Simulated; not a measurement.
## Electronic structure of C$_{3}$H$_{9}$N···C$_{3}$H$_{9}$Al in real space

Input

```
crystal:
  periodic: [false, false, false]
  atoms:
    - {symbol: C, position_ang: [-0.406387, -1.471893, -1.910420]}
    - {symbol: N, position_ang: [0.249663, -0.236281, -2.265159]}
    - {symbol: C, position_ang: [0.871146, 0.381578, -1.132610]}
    - {symbol: C, position_ang: [-0.645644, 0.670243, -2.943359]}
    - {symbol: H, position_ang: [-0.808975, -1.947530, -2.807123]}
    - {symbol: H, position_ang: [0.309550, -2.156593, -1.451192]}
    - {symbol: H, position_ang: [-1.239915, -1.322431, -1.199421]}
    - {symbol: H, position_ang: [1.564692, -0.309915, -0.650515]}
    - {symbol: H, position_ang: [0.112578, 0.725058, -0.384048]}
    - {symbol: H, position_ang: [1.424285, 1.275412, -1.427877]}
    - {symbol: H, position_ang: [-1.046228, 0.193508, -3.840354]}
    - {symbol: H, position_ang: [-0.105000, 1.568943, -3.248288]}
    - {symbol: H, position_ang: [-1.497616, 0.980102, -2.310524]}
    - {symbol: C, position_ang: [1.519460, 1.451665, 2.208860]}
    - {symbol: Al, position_ang: [0.107247, 0.142384, 1.833712]}
    - {symbol: C, position_ang: [-1.772004, 0.709194, 1.784784]}
    - {symbol: C, position_ang: [0.538478, -1.772173, 1.841296]}
    - {symbol: H, position_ang: [1.271519, 2.454884, 1.850261]}
    - {symbol: H, position_ang: [2.482909, 1.166303, 1.775496]}
    - {symbol: H, position_ang: [1.678804, 1.534694, 3.290920]}
    - {symbol: H, position_ang: [-1.899131, 1.721444, 1.390237]}
    - {symbol: H, position_ang: [-2.186670, 0.714020, 2.800632]}
    - {symbol: H, position_ang: [-2.398774, 0.034795, 1.194048]}
    - {symbol: H, position_ang: [0.511648, -2.150913, 2.870528]}
    - {symbol: H, position_ang: [1.541269, -1.986483, 1.460009]}
    - {symbol: H, position_ang: [-0.177105, -2.370018, 1.270108]}
basis:
  gaussian: {orbitals: "def2-TZVPPD.json"}
hamiltonian: {xc: pbe0, dispersion: d4}
output: {orbitals: {seedname: orbitals}}
```

Command:

```sh
dft run in.yaml --threads 11 --pin off --events-out ev --progress --plain --max-ram 174080MiB --backend cuda --devices 0, --max-vram 75GiB
```

Geometry: PBE0-D4/def2-TZVP.

Level of theory: RKS PBE0-D4/def2-TZVPPD.

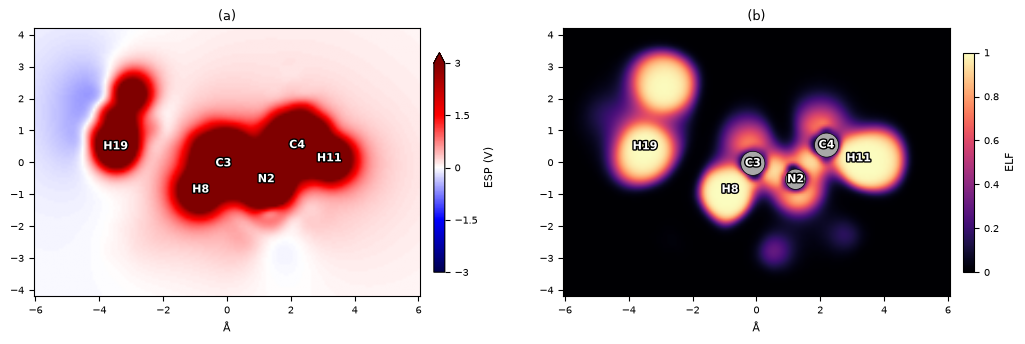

Figure 1. (a) molecular electrostatic potential; (b) ELF on the plane of atoms N2, C4 and H11. Grey discs cover the atomic cores in the ELF map.

What do the fields say about this system?

The section cuts through N, C and H sites. C–N (1.43 Å): the ELF peaks at about 0.90 between the atoms; a covalent bond. C–H (1.09 Å): the ELF climbs to about 1 towards the hydrogen, as it does in any bond to H; a covalent bond by its length. Outside the dense part of the complex the potential is most negative (−0.6 V) near C14, which lies off the plane.

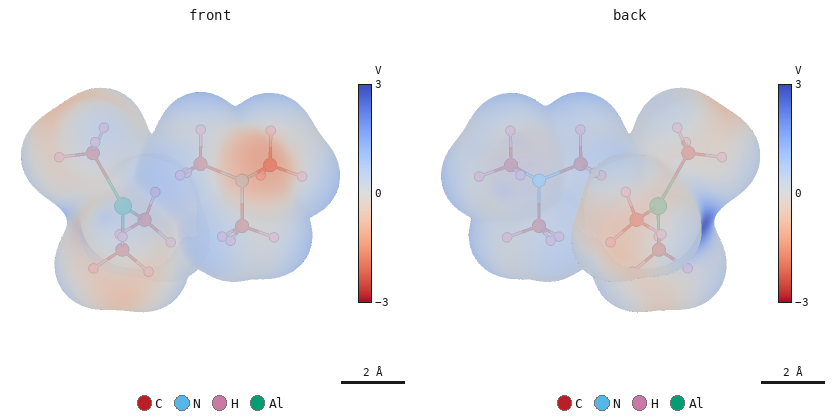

Figure 2. The electrostatic potential painted on the density surface at 0.002 e/bohr³, seen from the front and from behind; the colour scale runs from red (negative) to blue (positive).

Describe the electrostatic potential map.

The most negative region (about −1.2 V, or −28 kcal/mol for a unit charge) lies over N2, the most positive (about +2.2 V, or +51 kcal/mol for a unit charge) over Al15. N2 is a likely acceptor of a hydrogen bond.

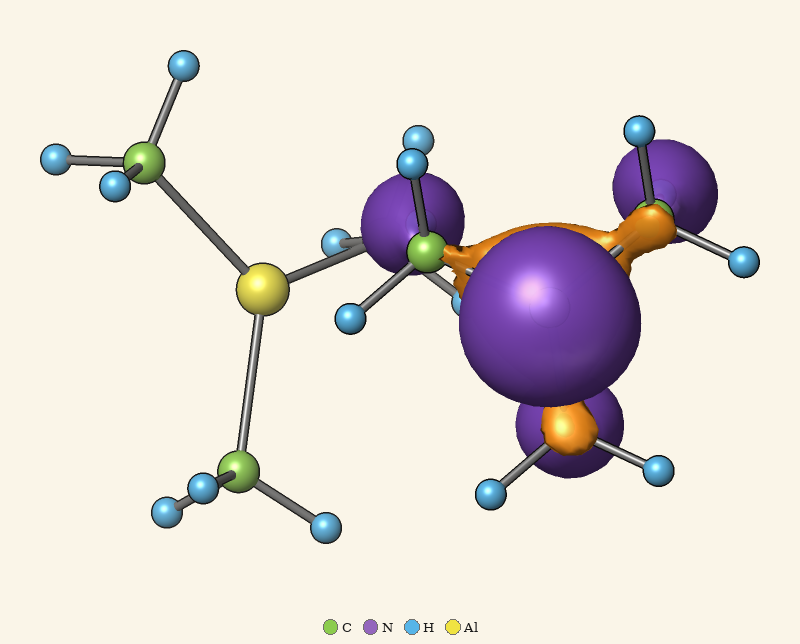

Figure 3. The HOMO at ±0.15 Å⁻³ᐟ² (orange and purple are the two phases), seen at a tilt.

Where does this orbital lie, and at what energy?

By Hirshfeld shares it lies mainly on N2 (about 55 %), C1 (about 5 %), C4 (about 5 %) and C3 (about 5 %). Its energy is −6.53 eV.

The PBE0-D4/def2-TZVPPD run behind this (26 atoms in its input) needed 2.3 s on one NVIDIA H100 GPU, with 11 threads of AMD EPYC 7R13. The host was shared, and the program was a development build.
